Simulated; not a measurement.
Geometry relaxation of Sb

System: Sb (Fm-3m, 1 atom in the cell).
Method: DFT, PBE, PAW with the program's default frozen-core files, scalar-relativistic, no spin polarisation.

The structure was built on a prototype by a generator; it need not be a known phase. It belongs to a series of runs on one base structure; here: bulk cell relaxed. Figures and captions count atoms from 1; the log counts them from 0 in places.

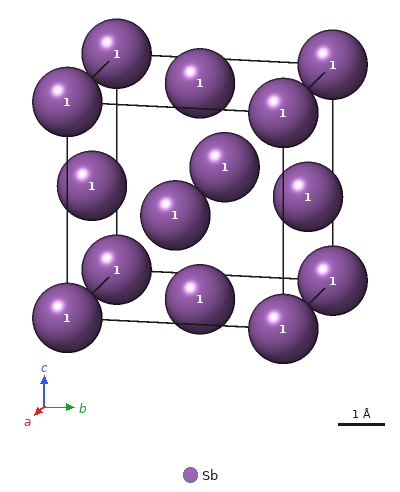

Figure 1. The input geometry (spheres-only view of the cell 4 times as large as that of the calculation, set on its symmetry axes, seen slightly off an axis; atoms are numbered from 1 in the order of the input).

### Input file
```yaml
crystal:
  lattice:
    - [0.0, 2.4101422642, 2.4101422642]
    - [2.4101422642, 0.0, 2.4101422642]
    - [2.4101422642, 2.4101422642, 0.0]
  atoms:
    - { symbol: Sb, position: [0.0, 0.0, 0.0] }
kpoints:
  mp_grid: { grid: [16, 16, 16] }
scf:
  occupations: { method: fermi_dirac, width: 0.1 }
hamiltonian:
  xc: pbe
  pseudopotentials: { kind: paw }
output:
  forces: true
  stress: true
relax:
  f_tol: 0.005
  max_steps: 40
  cell: {}
```

Launch command:
```bash
dft run input.yaml --threads 2 --pin off --max-ram 4096MiB --backend cpu --events-out ev --progress --plain --runs-dir out
```

### Output
```
Engine: dft, x86_64-unknown-linux-gnu
Pseudopotentials: kind: paw
Pseudopotential: Sb, paw, valence charge 15, recommended cutoff 420 eV (normal), Sb.paw
Functional definition: PBE
  parameter kappa = 0.804
  parameter beta = 0.06672455060314922
  exchange = pbe_x(kappa = kappa, mu = beta*pi^2/3)
  correlation = pbe_c(beta = beta)
Crystal: 1 atoms, lattice volume = 28.000 Å³
Basis set: ecut = 420 eV, 537 PW (Γ), exchange–correlation on 48×48×48 points (8 copies of the dense FFT grid, shifted against one another)
Bands: 12, of which v1, the nominal top of the filled ones, is band 8 counted from 1 (7 counted from 0)
Symmetry: 48 space group operations
Space group: Fm-3m (ITA 225), of the structure as read, at distance tolerance 3.0e-5 Å
k-points: 145 of 4096
Non-local potential: Sb, projectors of the file, l = 0: 2, l = 1: 2, l = 2: 2, l = 3: 2
PAW form: soft (Blöchl's): semilocal exchange-correlation on the pseudo side does not see the compensation charge
PAW one-centre angular grid: Sb, 590 points (default); XC on 64 Gauss nodes
Initial density: superposition of atomic densities (neutral atoms: chi_scale 0, normalization atom), corrected by the library's trained network
Initial wavefunctions: pseudopotential atomic-orbital guess
Functional: x = pbe(κ = 0.804, μ = 0.2195149727645171), c = pbe(β = 0.06672455060314922)
SCF iter   1: F=—  HF=-6484.177077 eV  |F-HF|=—  |Δ(HF+E_count)|=         —  Δρ=6.82e-4  dr2=6.73e-5  ethr=1.77e-3  ⟨swp⟩=5.0  Hψ=10097  notcnv=0
preconditioner: auto → none  [metal: Δε(μ)=0.034 eV  Ē_g=12.292 eV  σ=0.100 eV  W_gap=0.08  n_scr=8 (ndim 8)  ℏωp=15.7 eV  f_vac=0.000  D(μ)=0.82/eV (n_scr^D=8)  sad-step TF]
SCF iter   2: F=—  HF=-6484.176666 eV  |F-HF|=—  |Δ(HF+E_count)|=   4.11e-4  Δρ=5.00e-4  dr2=6.02e-5  ethr=4.49e-7  ⟨swp⟩=2.7  Hψ=4129  notcnv=0
SCF iter   3: F=—  HF=-6484.176684 eV  |F-HF|=—  |Δ(HF+E_count)|=   1.75e-5  Δρ=2.65e-4  dr2=1.42e-5  ethr=4.01e-7  ⟨swp⟩=2.0  Hψ=2757  notcnv=0
SCF iter   4: F=—  HF=-6484.176701 eV  |F-HF|=—  |Δ(HF+E_count)|=   1.70e-5  Δρ=6.15e-5  dr2=1.08e-6  ethr=9.44e-8  ⟨swp⟩=2.6  Hψ=2845  notcnv=0
iter 5 did not close the SCF: its close was put off for the readings that it lacked (scf_convergence_deferred on its scf_iter line)
SCF iter   5: F=-6484.176700 eV  HF=-6484.176700 eV  |F-HF|=1.23e-7  |Δ(HF+E_count)|=   7.59e-7  Δρ=1.73e-5  dr2=8.58e-8  ethr=7.19e-9  ⟨swp⟩=2.0  Hψ=2647  notcnv=0
SCF iter   6: F=-6484.176700 eV  HF=-6484.176700 eV  |F-HF|=4.81e-9  |Δ(HF+E_count)|=   6.06e-8  Δρ=3.71e-6  dr2=3.04e-9  ethr=5.72e-10  ⟨swp⟩=2.9  Hψ=6495  notcnv=0
SCF 1 converged in 6 iterations: F = -6484.176700 eV  dr2 = 3.04e-9
  greatest PAW one-centre occupation: 0.996 electrons in one spin orbital (limit 2), on the Sb atom at site 0 (counted from 0), in its partial waves of l = 2
relax step   1: F+E_penalty+E_count = -6484.17669979 eV  Δ(F+E_penalty+E_count) = +0.000e0 eV  max|allowed force component| = 0.000e0 eV/Å  Δτ_max = 0.0000 Å  P = -0.967 GPa  Ω = 28.000 Å³  (6 SCF iters, dr2 threshold 1.00e-7 eV, accepted)
Crystal: 1 atoms, lattice volume = 27.404 Å³
Basis set: ecut = 420 eV, 531 PW (Γ), exchange–correlation on 48×48×48 points (8 copies of the dense FFT grid, shifted against one another)
Initial density: handed on by an earlier stage of this run
Initial wavefunctions: those handed on with the density
iter 1 solved again at ethr=3.84e-8 eV; its pass at ethr=3.10e-3 eV (dr2=5.76e-6 eV) is discarded
SCF iter   1: F=—  HF=-6484.178232 eV  |F-HF|=—  |Δ(HF+E_count)|=         —  Δρ=1.44e-4  dr2=3.42e-6  ethr=3.84e-8  ⟨swp⟩=2.9  Hψ=16303  notcnv=0
preconditioner: auto → none  [metal: Δε(μ)=0.035 eV  Ē_g=12.427 eV  σ=0.100 eV  W_gap=0.09  n_scr=8 (ndim 8)  ℏωp=15.9 eV  f_vac=0.000  D(μ)=0.81/eV (n_scr^D=8)]
SCF iter   2: F=—  HF=-6484.178236 eV  |F-HF|=—  |Δ(HF+E_count)|=   3.86e-6  Δρ=7.17e-5  dr2=8.65e-7  ethr=2.28e-8  ⟨swp⟩=1.0  Hψ=1740  notcnv=0
SCF iter   3: F=-6484.178237 eV  HF=-6484.178237 eV  |F-HF|=4.41e-9  |Δ(HF+E_count)|=   1.04e-6  Δρ=5.75e-6  dr2=5.44e-9  ethr=6.67e-10  ⟨swp⟩=3.7  Hψ=5831  notcnv=0
SCF 2 converged in 3 iterations: F = -6484.178237 eV  dr2 = 5.44e-9
relax step   2: F+E_penalty+E_count = -6484.17823720 eV  Δ(F+E_penalty+E_count) = -1.537e-3 eV  max|allowed force component| = 0.000e0 eV/Å  Δτ_max = 0.0000 Å  P = +0.238 GPa  Ω = 27.404 Å³  energy of the carried Pulay correction = +1.344e-4 eV  (3 SCF iters, dr2 threshold 1.00e-7 eV, accepted)
Crystal: 1 atoms, lattice volume = 27.519 Å³
iter 1 solved again at ethr=1.45e-8 eV; its pass at ethr=3.10e-3 eV (dr2=2.18e-6 eV) is discarded
SCF iter   1: F=—  HF=-6484.178292 eV  |F-HF|=—  |Δ(HF+E_count)|=         —  Δρ=2.57e-5  dr2=1.18e-7  ethr=1.45e-8  ⟨swp⟩=3.0  Hψ=14760  notcnv=0
preconditioner: auto → none  [metal: Δε(μ)=0.035 eV  Ē_g=12.400 eV  σ=0.100 eV  W_gap=0.09  n_scr=8 (ndim 8)  ℏωp=15.8 eV  f_vac=0.000  D(μ)=0.81/eV (n_scr^D=8)]
SCF iter   2: F=-6484.178294 eV  HF=-6484.178294 eV  |F-HF|=3.59e-8  |Δ(HF+E_count)|=   1.25e-6  Δρ=1.32e-5  dr2=3.09e-8  ethr=6.67e-10  ⟨swp⟩=3.0  Hψ=5453  notcnv=0
SCF 3 converged in 2 iterations: F = -6484.178294 eV  dr2 = 3.09e-8
relax step   3: F+E_penalty+E_count = -6484.17829365 eV  Δ(F+E_penalty+E_count) = -5.645e-5 eV  max|allowed force component| = 0.000e0 eV/Å  Δτ_max = 0.0000 Å  P = -0.008 GPa  Ω = 27.519 Å³  energy of the carried Pulay correction = +1.081e-4 eV  (2 SCF iters, dr2 threshold 1.00e-7 eV, accepted)
Initial wavefunctions: pseudopotential atomic-orbital guess (no wavefunctions were taken with the density)
iter 1 solved again at ethr=2.02e-7 eV; its pass at ethr=3.10e-3 eV (dr2=3.02e-5 eV) is discarded
SCF iter   1: F=—  HF=-6484.178178 eV  |F-HF|=—  |Δ(HF+E_count)|=         —  Δρ=1.90e-5  dr2=3.24e-8  ethr=2.02e-7  ⟨swp⟩=2.9  Hψ=14389  notcnv=0
SCF iter   2: F=—  HF=-6484.178180 eV  |F-HF|=—  |Δ(HF+E_count)|=   1.60e-6  Δρ=9.64e-6  dr2=8.47e-9  ethr=2.16e-10  ⟨swp⟩=2.0  Hψ=2835  notcnv=0
SCF iter   3: F=—  HF=-6484.178180 eV  |F-HF|=—  |Δ(HF+E_count)|=   2.21e-8  Δρ=1.66e-6  dr2=5.06e-10  ethr=5.65e-11  ⟨swp⟩=2.1  Hψ=2697  notcnv=0
SCF iter   4: F=—  HF=-6484.178180 eV  |F-HF|=—  |Δ(HF+E_count)|=  2.70e-10  Δρ=8.27e-7  dr2=9.97e-11  ethr=3.38e-12  ⟨swp⟩=2.7  Hψ=2939  notcnv=0
SCF iter   5: F=—  HF=-6484.178180 eV  |F-HF|=—  |Δ(HF+E_count)|=  2.36e-11  Δρ=3.65e-7  dr2=3.00e-11  ethr=1.00e-12  ⟨swp⟩=2.0  Hψ=2818  notcnv=0
SCF iter   6: F=-6484.178180 eV  HF=-6484.178180 eV  |F-HF|=7.28e-12  |Δ(HF+E_count)|=  1.64e-11  Δρ=1.16e-7  dr2=2.97e-12  ethr=1.00e-12  ⟨swp⟩=5.6  Hψ=6066  notcnv=0
SCF 4 converged in 6 iterations: F = -6484.178180 eV  dr2 = 2.97e-12
relax step   4: F+E_penalty+E_count = -6484.17817982 eV  Δ(F+E_penalty+E_count) = +1.138e-4 eV  max|allowed force component| = 0.000e0 eV/Å  Δτ_max = 0.0000 Å  P = -0.005 GPa  Ω = 27.519 Å³  stress off target by 4.92e-3 GPa  SCF on the basis re-selected at this cell (its energy is not comparable with the rows above)  (6 SCF iters)
```

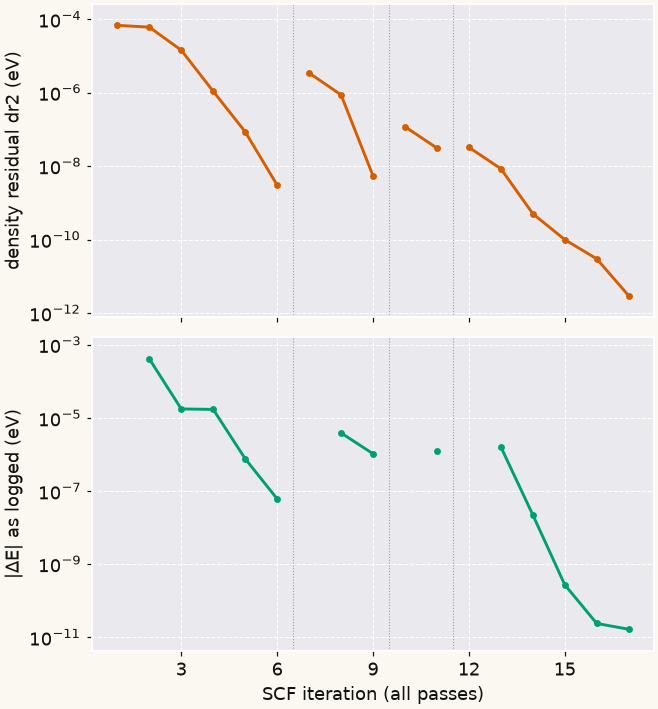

Figure 2. Convergence of the self-consistent field: density residual dr2 and size of the energy change against the SCF iteration. The dotted lines part the SCF passes of the relaxation: geometry steps, rejected trials and re-solves on a re-selected basis. The passes take 6, 3, 2 and 6 iterations.

```
basis re-selected at this cell: Δ(F+E_penalty+E_count) = +1.138e-4 eV, ΔP = +0.003 GPa vs the last step (what re-selecting the basis moved, of the pressure what is left beyond the Pulay correction that the steps carried, after the strain that the cell walked since its last selection, with what the two solves' SCF thresholds leave and, on support functions, any second-order correction that the steps lacked; it is no measure of the basis error at this ecutwfc). This SCF's stress stands 4.92e-3 GPa from its target on what of the cell is left free (relax.cell.stress_tol is 5.00e-2 GPa) and its largest allowed force component is 0.00e0 eV/Å (relax.f_tol is 5.00e-3 eV/Å): within both
SCF converged after 6 iterations
Free energy (F): -6484.178180 eV
Harris-Foulkes:  -6484.178180 eV  (|F-HF|=7.28e-12)
Internal energy: -6484.152344 eV  (E = F + TS)
E sigma→0 (E₀):  -6484.165262 eV
Entropy (-TS):   -0.025835 eV (-25.835 meV/atom)
Fermi energy:    11.331165 eV
--- Per-component energies (eV) ---
  E_band       = -149.147709
  E_kinetic    = 206.232160
  E_local      = -1450.487984  (includes V_loc(G=0)·N_el)
  E_nonlocal   = 361.307483
  E_hartree    = 661.212645
  E_xc         = -138.395035
  E_vxc        = -96.148315  (∫ρ·V_xc dr)
  E_paw        = -4574.260736  (= ΣΔE_a)
  E_vpaw       = -492.476254  (= ΣTr[D̂ρ^β])
  E_aug_tail   = -0.000002  (compensation charges beyond the density's cutoff)
  E_ewald      = -1549.760876
  E_smearing   = -0.025835  (= −TS)
  E_closure    = 0.000000  (closes the sum)
  Σ components = -6484.178180   (vs F -6484.178180, Δ=0.00e0)
--- Forces (eV/Å), atoms counted from 1 ---
  atom   1  Sb    -0.00000000     0.00000000    -0.00000000
  max |Σ_I F_I| component: 9.86e-32 eV/Å
--- Stress (GPa, compression-positive) ---
       -0.004921       0.000000       0.000000
        0.000000      -0.004921       0.000000
        0.000000       0.000000      -0.004921
  P = ⅓ Tr σ = -0.0049 GPa (-0.049 kbar)
--- Relaxed structure (3 steps of the walk, 3 accepted, 1 SCFs on fresh bases) ---
  F+E_penalty+E_count = -6484.17817982 eV   max|allowed force component| = 0.000e0 eV/Å   (the final SCF, on the basis selected at the relaxed cell)
  cell:  # Å, volume = 27.5193 Å³
    - [-2.241963694474059e-33, 2.3962708736409364, 2.3962708736409364]
    - [2.3962708736409364, -2.1145793936516692e-33, 2.3962708736409364]
    - [2.3962708736409364, 2.3962708736409364, 1.2738430082238973e-34]
  atoms:
    - { symbol: Sb, position: [0.0, 0.0, 0.0] }
```

### Trajectory as extended XYZ (Å, eV, eV/Å), 4 frames, from step=1 to step=4
```
1
Lattice="0.0000 2.4101 2.4101 2.4101 0.0000 2.4101 2.4101 2.4101 0.0000" Properties=species:S:1:pos:R:3:forces:R:3 step=1 energy=-6484.17670 pressure_GPa=-0.97
Sb    0.0000    0.0000    0.0000    0.0000   0.0000   0.0000
1
Lattice="0.0000 2.3929 2.3929 2.3929 0.0000 2.3929 2.3929 2.3929 0.0000" Properties=species:S:1:pos:R:3:forces:R:3 step=2 energy=-6484.17824 pressure_GPa=0.24
Sb    0.0000    0.0000    0.0000    0.0000   0.0000   0.0000
1
Lattice="0.0000 2.3963 2.3963 2.3963 0.0000 2.3963 2.3963 2.3963 0.0000" Properties=species:S:1:pos:R:3:forces:R:3 step=3 energy=-6484.17829 pressure_GPa=-0.01
Sb    0.0000    0.0000    0.0000    0.0000   0.0000   0.0000
1
Lattice="0.0000 2.3963 2.3963 2.3963 0.0000 2.3963 2.3963 2.3963 0.0000" Properties=species:S:1:pos:R:3:forces:R:3 step=4 energy=-6484.17818 pressure_GPa=-0.00
Sb    0.0000    0.0000    0.0000    0.0000   0.0000   0.0000
```

### Summary

| quantity | value |
| --- | --- |
| outcome | converged |
| space group (tolerance 0.01 Å) | Fm-3m (225) |
| electrons treated | 15 |
| free energy | −6484.1782 eV |
| Fermi energy | 11.331 eV |
| pressure | 0.00 GPa |
| final volume | 27.52 Å³ |
| largest force (length of the vector) at the end | under 0.001 eV/Å |
| final cell | a = 3.389 Å, b = 3.389 Å, c = 3.389 Å, α = 60.00°, β = 60.00°, γ = 60.00° |
| hardware | 2 threads of Intel Xeon (Sapphire Rapids), 64 GiB of memory available, shared host |
| wall time | 3.5 s (CPU time 6.2 s) |
| peak memory | 0.4 GiB |
